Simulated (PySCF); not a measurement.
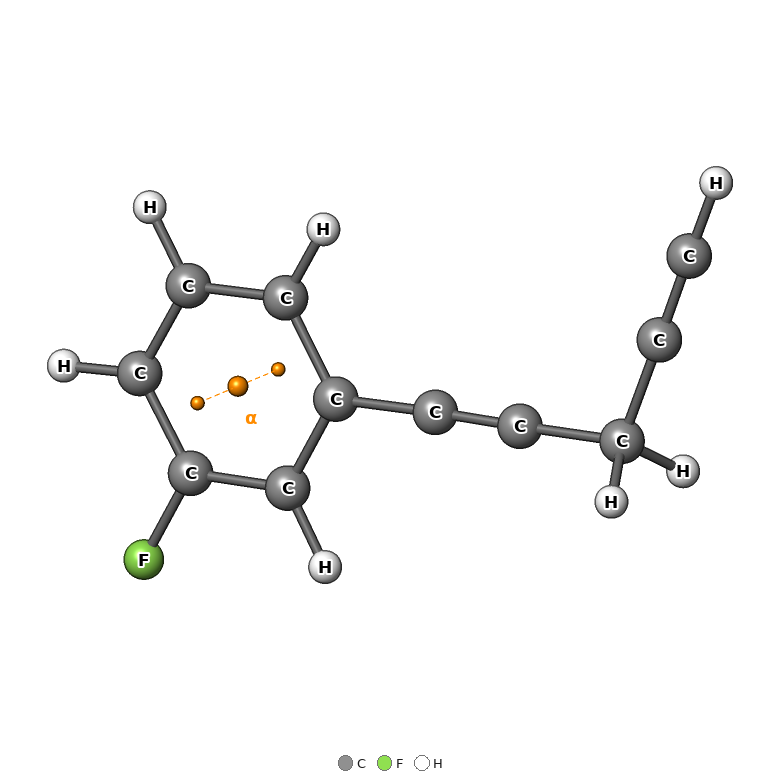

The small points mark where nucleus-independent chemical shifts (NICS) were computed: at the centre of each lettered ring and 1 Å above and below it. The computed structure is the end point of a GFN2-xTB optimisation. No frequency run is at hand to confirm it as a minimum. Method: GIAO PBE0/pcSseg-1 NMR shielding, non-relativistic, gas phase (PySCF 2.14.0).

Give NICS(0), NICS(1) and the out-of-plane component NICS(1)zz for each ring (means of the two sides).

| ring | members | NICS(0) | NICS(1) | NICS(1)zz |
| --- | --- | --- | --- | --- |
| α | C6 | −10.1 | −11.1 | −26.5 |

Values in ppm.

Question. What do the values say about the ring currents?

Answer. Ring α: diatropic, as in an aromatic ring. NICS is one index among several.

Timing: the PBE0/pcSseg-1 NMR shielding run behind this (19 atoms in its input) needed 58 s of wall time on one thread of Arm Neoverse V1, with a peak memory of 1.1 GiB. The host was shared with other jobs.
